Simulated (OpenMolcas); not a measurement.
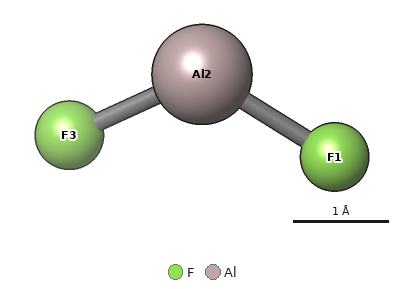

*The structure as given in the input (ball-and-stick view, seen at a tilt; atoms are numbered from 1 in the order of the input). Sticks mark near contacts.*

Bond lengths as drawn: Al–F 1.65 Å.

Single-point calculation of AlF$_{2}$

System: AlF$_{2}$, multiplicity 4.
Method: HF/STO-3G, UHF (OpenMolcas 26.06).

The geometry is that of the parent species in another charge or spin state. The geometry comes from this level: PBE0-D4/def2-TZVP.

## Output
```
--- Start Module: gateway ---

                                              &GATEWAY

                       available to each process: 1.9 GB of memory, 1 thread

 Basis Set     1 Label: F.STO-3G
 Basis set is read from library:.
 basistype.tbl is not found

 Basis Set     2 Label: AL.STO-3G
 Basis set is read from library:.
 basistype.tbl is not found

 Basis Set     3 Label: F.STO-3G
 Basis set is read from library:.
 basistype.tbl is not found

++    Symmetry information:
      ---------------------

                    Character Table for C1

                             E
                    a        1  x, y, xy, Rz, z, xz, Ry, yz, Rx, I
--

++    Basis set information:
      ----------------------

      Basis set label: F.STO-3G.........

      Electronic valence basis set:
      ------------------
      Associated Effective Charge   9.000000 au
      Associated Actual Charge      9.000000 au
      Nuclear Model: Point charge

      Shell  nPrim  nBasis  Cartesian Spherical Contaminant
         s       6       2        X
         p       3       1        X

      Basis set label: AL.STO-3G.........

      Electronic valence basis set:
      ------------------
      Associated Effective Charge  13.000000 au
      Associated Actual Charge     13.000000 au
      Nuclear Model: Point charge

      Shell  nPrim  nBasis  Cartesian Spherical Contaminant
         s       9       3        X
         p       6       2        X

      Basis set label: F.STO-3G.........

      Electronic valence basis set:
      ------------------
      Associated Effective Charge   9.000000 au
      Associated Actual Charge      9.000000 au
      Nuclear Model: Point charge

      Shell  nPrim  nBasis  Cartesian Spherical Contaminant
         s       6       2        X
         p       3       1        X
--

++    Molecular structure info:
      -------------------------

                    ************************************************
                    **** Cartesian Coordinates / bohr, angstrom ****
                    ************************************************

     Center  Label                x              y              z                     x              y              z
        1      F1               1.007224      -2.572295       0.257759              0.533000      -1.361200       0.136400
        2      AL2              0.734537       0.520431       0.463361              0.388700       0.275400       0.245200
        3      F3              -1.762170       1.929410      -0.746064             -0.932500       1.021000      -0.394800

                    ***************************************
                    *    InterNuclear Distances / bohr    *
                    ***************************************

               1 F1            2 AL2           3 F3
    1 F1       0.000000
    2 AL2      3.111524        0.000000
    3 F3       5.379828        3.111507        0.000000

                    *******************************************
                    *    InterNuclear Distances / angstrom    *
                    *******************************************

               1 F1            2 AL2           3 F3
    1 F1       0.000000
    2 AL2      1.646548        0.000000
    3 F3       2.846883        1.646538        0.000000
--

            Nuclear Potential Energy             90.26075288 au

--- Stop Module: gateway /rc=_RC_ALL_IS_WELL_ ---

--- Start Module: seward ---

                                              &SEWARD

                       available to each process: 1.9 GB of memory, 1 thread

               SEWARD will generate:
                  Multipole Moment integrals up to order  2
                  Kinetic Energy integrals
                  Nuclear Attraction integrals (point charge)
                  One-Electron Hamiltonian integrals
                  Velocity integrals
                  Orbital angular momentum around (  0.0843   0.0281   0.0496 )
                  Velocity quadrupole around (  0.0843   0.0281   0.0496 )
                  Two-Electron Repulsion integrals

                   Integrals are discarded if absolute value <: 1.00E-14
                   Integral cutoff threshold is set to       <: 1.00E-16

            Nuclear Potential Energy             90.26075288 au

      Basis set specifications :
      Symmetry species         a
      Basis functions           19

--- Stop Module: seward /rc=_RC_ALL_IS_WELL_ ---

--- Start Module: scf ---

                                                &SCF

                       available to each process: 1.9 GB of memory, 1 thread

++    Input section:
      --------------

      Header of the integral files:

      Cartesian coordinates in angstrom:
      -----------------------------------------------------
      No.  Label        X            Y            Z
      -----------------------------------------------------
       1   F1         0.53300000  -1.36120000   0.13640000
       2   AL2        0.38870000   0.27540000   0.24520000
       3   F3        -0.93250000   1.02100000  -0.39480000
      -----------------------------------------------------
      Nuclear repulsion energy =   90.26075288
--

++    Orbital specifications:
      -----------------------

      Symmetry species               1
                                     a
      Frozen orbitals                0
      Start temperature = 0.500
      End temperature   = 0.010
      Temperature Factor= 0.460
      Deleted orbitals               0
      Total number of orbitals      19
      Number of basis functions     19
--

      Molecular charge                           0.000

++    Optimization specifications:
      ----------------------------

      SCF Algorithm: Conventional USCF
      D(i)-D(i-1) density differences are used
      Number of density matrices in core                 5
      Maximum number of NDDO SCF iterations            400
      Maximum number of HF SCF iterations              400
      Threshold for SCF energy change             1.00E-10
      Threshold for density matrix                1.00E-07
      Threshold for Fock matrix                   1.00E-07
      Threshold for linear dependence             1.00E-09
      Threshold at which DIIS is turned on        1.50E-01
      Maximum depth in the DIIS procedure                5
      Maximum depth in the BFGS Hessian update          30
      Threshold at which QNR/C2DIIS is turned on  7.50E-02
      Threshold for Norm(delta) (QNR/C2DIIS)      1.00E-05
      All orbitals punched on: UHFORB
--

      Input vectors read from INPORB
      Orbital file label: *Guess orbitals

++ Convergence information
                               UHF SCF        iterations: Energy and convergence statistics

Iter     Tot. SCF        One-elec.       Two-elec.     Energy      Max Dij or  Max Fij      DNorm      TNorm      AccCon     Time
         Energy          Energy          Energy        Change      Delta Norm                                                in Sec.
   1  -431.659140701  -791.279120162   269.359226580   0.00E+00    5.58E-02*   7.32E-01*    8.73E+00   7.80E+01   None         0.
   2  -433.917808951  -794.626315567   270.447753735  -2.26E+00*   1.86E-01*   1.28E-01*    2.62E+00   7.78E+01   EDIIS        0.
   3  -434.380984888  -794.250676198   269.608938430  -4.63E-01*   5.85E-02*   2.60E-02*    1.86E+00   7.77E+01   EDIIS        0.
   4  -434.588361939  -793.998150453   269.149035633  -2.07E-01*   3.38E-02*   1.43E-02*    1.20E+00   7.77E+01   EDIIS        0.
   5  -434.631965775  -793.963306893   269.070588238  -4.36E-02*   2.83E-02*   1.19E-02*    4.63E-01   7.77E+01   EDIIS        0.
   6  -434.773252602  -793.955435200   268.921429717  -1.41E-01*   1.08E-01*   3.92E-02*    1.17E+00   7.77E+01   EDIIS        0.
   7  -434.785940781  -793.923318867   268.876625205  -1.27E-02*   5.10E-02*   1.83E-02*    2.01E-01   7.77E+01   EDIIS        0.
   8  -434.786807354  -793.905498307   268.857938073  -8.67E-04*   2.29E-02*   8.21E-03*    8.90E-02   7.77E+01   EDIIS        0.

       Fermi aufbau procedure completed!
      nOcc(alpha)=   17
      nOcc(beta) =   14

   9  -434.786980914  -793.898322371   268.850588576  -1.74E-04*   1.48E-03*   7.05E-03*    3.96E-02   7.77E+01   c2DIIS       0.
  10  -434.787029273  -793.892738989   268.844956835  -4.84E-05*   7.09E-04*   2.74E-04*    3.70E-03   7.77E+01   QNRc2DIIS    0.
  11  -434.787029449  -793.893036670   268.845254341  -1.75E-07*   4.62E-04*   9.41E-05*    1.32E-03   7.77E+01   QNRc2DIIS    0.
  12  -434.787029480  -793.893163963   268.845381602  -3.15E-08*   7.08E-05*   1.23E-05*    8.51E-04   7.77E+01   QNRc2DIIS    0.
  13  -434.787029482  -793.893163305   268.845380943  -1.45E-09*   6.23E-05*   1.33E-05*    1.08E-04   7.77E+01   QNRc2DIIS    0.
  14  -434.787029483  -793.893160535   268.845378172  -1.40E-09*   3.77E-04*   1.64E-05*    8.28E-05   7.77E+01   QNRc2DIIS    0.
  15  -434.787029479  -793.893147044   268.845364684   3.74E-09*   3.37E-05*   2.40E-06*    4.94E-04   7.77E+01   QNRc2DIIS    0.
  16  -434.787029479  -793.893147735   268.845365375   2.84E-11*   2.35E-06    4.33E-07*    4.67E-05   7.77E+01   QNRc2DIIS    0.
  17  -434.787029479  -793.893146855   268.845364496  -1.02E-12    4.93E-07    8.23E-08     4.03E-06   7.77E+01   QNRc2DIIS    0.

       Convergence after  17 Iterations
--

 *****************************************************************************************************************************
 *                                             SCF/KS-DFT Program, Final results                                             *
 *                                                       Final Results                                                       *
 *****************************************************************************************************************************

::    Total SCF energy                               -434.7870294793
      One-electron energy                            -793.8931468553
      Two-electron energy                             268.8453644955
      Nuclear repulsion energy                         90.2607528805
      Kinetic energy (interpolated)                   430.8634022494
      Virial theorem                                    1.0091064296
      Total spin, S(S+1)                                3.7511259752
      Total spin, S                                     1.5002814740
      Max non-diagonal density matrix element           0.0000002622
      Max non-diagonal Fock matrix element              0.0000000582

      All orbitals with orbital energies smaller than  E(LUMO)+0.5 are printed

++    Molecular orbitals:
      -------------------

      Title: UHF orbitals (alpha)

      Molecular orbitals for symmetry species 1: a

          Orbital            1         2         3         4         5         6         7         8         9        10
          Energy          -57.5844  -25.9465  -25.9465   -4.5759   -2.8185   -2.7964   -2.7905   -1.5196   -1.5116   -0.6022
          Occ. No.          1.0000    1.0000    1.0000    1.0000    1.0000    1.0000    1.0000    1.0000    1.0000    1.0000

          Orbital           11        12        13        14        15        16        17        18        19
          Energy           -0.5970   -0.5801   -0.5525   -0.5295   -0.5068   -0.1920    0.0052    0.5581    0.6782
          Occ. No.          1.0000    1.0000    1.0000    1.0000    1.0000    1.0000    1.0000    0.0000    0.0000

--

      All orbitals with orbital energies smaller than  E(LUMO)+0.5 are printed

++    Molecular orbitals:
      -------------------

      Title: UHF orbitals (beta)

      Molecular orbitals for symmetry species 1: a

          Orbital            1         2         3         4         5         6         7         8         9        10
          Energy          -57.5617  -25.9254  -25.9254   -4.5325   -2.7756   -2.7650   -2.7458   -1.3980   -1.3866   -0.5338
          Occ. No.          1.0000    1.0000    1.0000    1.0000    1.0000    1.0000    1.0000    1.0000    1.0000    1.0000

          Orbital           11        12        13        14        15        16        17
          Energy           -0.4902   -0.4831   -0.4713   -0.1633    0.0671    0.3436    0.5513
          Occ. No.          1.0000    1.0000    1.0000    1.0000    0.0000    0.0000    0.0000

--

++    Molecular charges:
      ------------------

      Mulliken charges per centre and basis function type
      ---------------------------------------------------

                            F1                      AL2                     F3
                     alpha        beta       alpha        beta       alpha        beta
      1s           1.9885      1.9776      2.8521      2.1688      1.9885      1.9776
      2px          0.9857      0.8569      1.3958      1.0912      0.9478      0.7801
      2pz          0.9967      0.5672      1.8205      1.1118      0.9879      0.5495
      2py          0.9141      0.8609      1.1616      1.1033      0.9608      0.9554
      Total        4.8850      4.2625      7.2299      5.4750      4.8850      4.2625
      Total              9.1475                 12.7049                  9.1475

      Charge           -0.1475                  0.2951                 -0.1475

      Total electronic charge=   31.000000

      Total            charge=   -0.000000
--

++    Molecular orbitals:
      -------------------

      Title: Natural orbitals

      Molecular orbitals for symmetry species 1: a

          Orbital            1         2         3         4         5         6         7         8         9        10
          Energy          -57.5730  -25.9325  -25.9334   -4.5505   -2.7821   -2.7614   -2.7345   -1.0965   -0.9402   -0.3751
          Occ. No.          2.0000    2.0000    2.0000    2.0000    2.0000    2.0000    2.0000    2.0000    2.0000    2.0000

          Orbital           11        12        13        14        15        16        17        18        19
          Energy           -0.5484   -0.4900   -1.0814   -0.9100   -0.2565    0.0733    0.2732    0.6009    0.7364
          Occ. No.          2.0000    2.0000    1.9998    1.9997    1.0000    1.0000    1.0000    0.0003    0.0002

--

++    Molecular properties:
      ---------------------

      Charge (e):
                      =   -0.0000
      Dipole Moment (debye):
      Origin of the operator (angstrom)=    0.0446    0.0149    0.0263
                   X= -2.7486E-02               Y= -2.0699E-02               Z= -1.7475E-02           Total=  3.8591E-02
      Quadrupole Moment (debye*angstrom):
      Origin of the operator (angstrom)=    0.0446    0.0149    0.0263
                  XX= -1.6918E+01              XY=  8.5150E-01              XZ= -9.5883E-02              YY= -1.7739E+01
                  YZ=  3.3283E-01              ZZ= -1.6580E+01
      In traceless form (debye*angstrom)
                  XX=  2.4130E-01              XY=  1.2773E+00              XZ= -1.4382E-01              YY= -9.9004E-01
                  YZ=  4.9925E-01              ZZ=  7.4873E-01
--

--- Stop Module: scf /rc=_RC_ALL_IS_WELL_ ---

.##################.
.# Happy landing! #.
.##################.

    Timing: Wall=1.38 User=1.08 System=0.29
```

This output came from the following input.

## Input file
```
&gateway
 baslib
 $CurrDir
 coord
 struct.xyz
 basis
 STO-3G
 group
 NoSym

&seward

&scf
 uhf
 spin
 4
 thresholds
 1e-10 1e-07 1e-07 1e-05
 prorbitals
 1 1
```

## File struct.xyz
```
3

F      0.533000    -1.361200     0.136400
Al     0.388700     0.275400     0.245200
F     -0.932500     1.021000    -0.394800
```

Command:
```bash
export MOLCAS_MEM=1860
pymolcas mol.input > mol.log
```

## Results in brief

- outcome: converged
- total energy: −434.787029 hartree
- basis functions: 19
- ⟨S²⟩: 3.751
- dipole moment: 0.04 debye
- hardware: 1 thread of Arm Neoverse V2, 24 GiB of memory available, shared host
- wall time: 1.6 s
- peak memory: 0.37 GiB

Also noted for this run: the Hartree-Fock reference is not the lowest state of its kind.
